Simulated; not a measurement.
# What a change does: geometry relaxation on B3F2

System: B3F2, charge +1.
Method of run 1: RKS PBE-D4/def2-SVP.

The geometry: PBE-D4/def2-SVP start. Text and figures count atoms from 1; the logs count them from 0 in places.

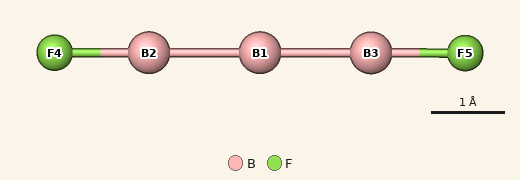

**Figure 1.** The structure as given in the input (ball-and-stick view, seen at a tilt; atoms are numbered from 1 in the order of the input). Bond lengths as drawn: B–B 1.52 Å and B–F 1.29 Å.

**The input, run 1**
```yaml
crystal:
  periodic: [false, false, false]
  atoms:
    - {symbol: B, position_ang: [-0.000277, -0.001121, -0.001269]}
    - {symbol: B, position_ang: [1.501079, -0.226965, -0.125150]}
    - {symbol: B, position_ang: [-1.501205, 0.226288, 0.124920]}
    - {symbol: F, position_ang: [2.776084, -0.418163, -0.230431]}
    - {symbol: F, position_ang: [-2.775692, 0.419961, 0.231940]}
basis:
  gaussian: {orbitals: def2-SVP}
total_charge: 1
hamiltonian: {xc: pbe, dispersion: d4}
scf: {omitted_lower_state_checks: [starts]}
output: {orbitals: {seedname: orbitals}}
relax: {f_tol: 0.02, max_steps: 100}
```

Command:
```bash
dft run in.yaml --threads 4 --pin off --events-out ev --progress --plain --max-ram 3916MiB
```

Hardware: 4 threads of Arm Neoverse V1, 23 GiB of memory available, shared host.

**Output, shortened to warnings, some set-up lines, iterations and results (run 1)**
```
[...]
mean field evaluation 1: about -7429.2742 eV, gradient 7.6e1 eV
mean field evaluation 2: about -7351.6743 eV, gradient 2.3e2 eV
mean field evaluation 4: about -7438.0279 eV, gradient 1.3e1 eV
mean field evaluation 8: about -7438.5481 eV, gradient 2.5e0 eV
mean field evaluation 16: about -7438.5248 eV, gradient 4.2e-4 eV
mean field evaluation 32: about -7438.5248 eV, gradient 2.2e-8 eV
relax step   1: F+E_penalty+E_count = -7438.59807290 eV  Δ(F+E_penalty+E_count) = +0.000e0 eV  max|allowed force component| = 3.741e0 eV/Å  Δτ_max = 0.0000 Å  (194 SCF iters, …
relax step   2: F+E_penalty+E_count = -7438.75538373 eV  Δ(F+E_penalty+E_count) = -1.573e-1 eV  max|allowed force component| = 1.099e0 eV/Å  Δτ_max = 0.0425 Å  (110 SCF …
mean field evaluation 64: about -7438.6971 eV, gradient 1.1e-1 eV
relax step   3: F+E_penalty+E_count = -7438.76949934 eV  Δ(F+E_penalty+E_count) = -1.412e-2 eV  max|allowed force component| = 5.884e-2 eV/Å  Δτ_max = 0.0121 Å  (118 SCF …
mean field evaluation 96: about -7438.7051 eV, gradient 5.2e-1 eV
relax step   4: F+E_penalty+E_count = -7438.76956631 eV  Δ(F+E_penalty+E_count) = -6.697e-5 eV  max|allowed force component| = 1.555e-3 eV/Å  Δτ_max = 0.0015 Å  (133 SCF …
these checks for a lower state are left out or cut short: starts
758 factors; their error is unknown
mean field -7438.69722484 eV, -273.3670808828 hartree, gradient 9.9e-10 eV, S^2 0.000000; 0 other end points of the search recorded, 0 dependent functions left out
the calculation of the forces begins
reference -7438.69725530 eV, -273.3670820022 hartree; 16, 16 occupied and 54, 54 virtual orbitals, 758 factors
Total energy: -7438.76959677 eV, -273.3697405021 hartree
Atom 0 at    -0.000086    -0.000363    -0.000352 Å, force     0.000054     0.000035     0.000587 eV/Å
Atom 1 at     1.555454    -0.234918    -0.129619 Å, force     0.001555    -0.000019    -0.000359 eV/Å
Atom 2 at    -1.555497     0.234733     0.129488 Å, force    -0.001534     0.000431    -0.000145 eV/Å
Atom 3 at     2.794443    -0.421582    -0.232483 Å, force    -0.000573    -0.000147    -0.000009 eV/Å
Atom 4 at    -2.794324     0.422130     0.232977 Å, force     0.000498    -0.000300    -0.000074 eV/Å
Dipole moment:    -0.000037    -0.000128    -0.000217 e Å
Checks for a lower state left out: starts
```

The input of run 2 differs as follows (lines with − go, lines with + come):
```diff
-total_charge: 1
+magnetization: {spin_polarized: true, initial_magnetization: 3}
```

How does run 2 compare with run 1?

The two differ by one electron: with each relaxed, adding it changes the energy by −7.27 eV. The HOMO goes from −11.53 to −4.08 eV. The LUMO goes from −11.81 to −4.32 eV. Where the LUMO lies below the HOMO, the two belong to different spins, or the levels aren't filled from the bottom. On the same kind of shared host run 2 took about 5.5 times as long.

**Output, shortened to warnings, some set-up lines, iterations and results (run 2)**
```
[...]
mean field evaluation 1: about -7442.6412 eV, gradient 2.1e1 eV
mean field evaluation 2: about -7442.7978 eV, gradient 2.2e1 eV
mean field evaluation 4: about -7445.3147 eV, gradient 1.4e0 eV
mean field evaluation 8: about -7445.2917 eV, gradient 1.2e-2 eV
mean field evaluation 16: about -7445.2917 eV, gradient 1.7e-5 eV
[... 34 lines ...]
relax step  25: F+E_penalty+E_count = -7446.03426142 eV  Δ(F+E_penalty+E_count) = +1.798e-4 eV  max|allowed force component| = 2.574e-1 eV/Å  Δτ_max = 0.0319 Å  (31 SCF …
relax step  26: F+E_penalty+E_count = -7446.03587335 eV  Δ(F+E_penalty+E_count) = -1.432e-3 eV  max|allowed force component| = 4.942e-2 eV/Å  Δτ_max = 0.0160 Å  (30 SCF …
relax step  27: F+E_penalty+E_count = -7446.03581464 eV  Δ(F+E_penalty+E_count) = +5.871e-5 eV  max|allowed force component| = 3.078e-2 eV/Å  Δτ_max = 0.0048 Å  (30 SCF …
mean field evaluation 352: about -7445.9503 eV, gradient 1.3e-1 eV
relax step  28: F+E_penalty+E_count = -7446.03591242 eV  Δ(F+E_penalty+E_count) = -3.907e-5 eV  max|allowed force component| = 1.956e-2 eV/Å  Δτ_max = 0.0023 Å  (26 SCF …
these checks for a lower state are left out or cut short: starts
758 factors; their error is unknown
mean field -7445.95037459 eV, -273.6336292197 hartree, gradient 1.9e-5 eV, S^2 3.756994; 0 other end points of the search recorded, 0 dependent functions left out
the calculation of the forces begins
reference -7445.95040837 eV, -273.6336304610 hartree; 18, 15 occupied and 52, 55 virtual orbitals, 758 factors
Total energy: -7446.03594620 eV, -273.6367739183 hartree
Atom 0 at     0.005110    -0.084669     0.019010 Å, force     0.007044    -0.004593    -0.002421 eV/Å
Atom 1 at     1.547131    -0.665998    -0.043995 Å, force    -0.019559    -0.001300     0.003492 eV/Å
Atom 2 at    -1.479184     0.412690     0.086501 Å, force    -0.010572     0.000977     0.001590 eV/Å
Atom 3 at     2.699247    -0.076320    -0.289771 Å, force     0.012454     0.005233    -0.002105 eV/Å
Atom 4 at    -2.772315     0.414297     0.228264 Å, force     0.010633    -0.000317    -0.000556 eV/Å
Dipole moment:    -0.230881     0.115099     0.003677 e Å
Checks for a lower state left out: starts
```

**The two runs side by side**

| quantity | run 1 | run 2 |
| --- | --- | --- |
| outcome | converged | converged |
| total energy (hartree) | −273.369741 | −273.636774 |
| HOMO (eV) | −11.53 | −4.08 |
| LUMO (eV) | −11.81 | −4.32 |
| largest force (eV/Å) | 0.002 | 0.020 |
| basis functions | 70 | 70 |
| dipole moment (D) | – | 1.24 |
| ⟨S²⟩ | – | 3.757 |
| wall time (shared host) | 9.5 s | 52 s |
